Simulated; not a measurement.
```xyz
8
charge 0, multiplicity 1
F    -0.0748    1.3928   -1.7523
B     0.0796    0.6219   -0.6787
C     0.8971   -0.6060   -0.2452
Si   -0.2590    0.0077    1.2066
H     0.6435   -1.5817   -0.6521
H     0.2002    1.4349    0.4997
H    -1.2028    0.2789   -0.1287
H     1.9627   -0.4947   -0.0609
```

Describe the molecule in this file.

Formula CH₄BFSi. The point group is Cs.

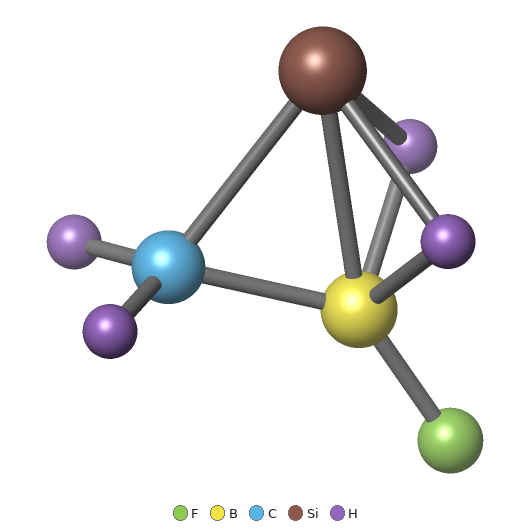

Figure made from data computed with an electronic-structure code.

The PBE0-D4/def2-TZVPP run behind this (8 atoms in its input) took 2.9 s of wall time on 2 threads of Arm Neoverse V1. The host was shared with other jobs. The program was a development build.
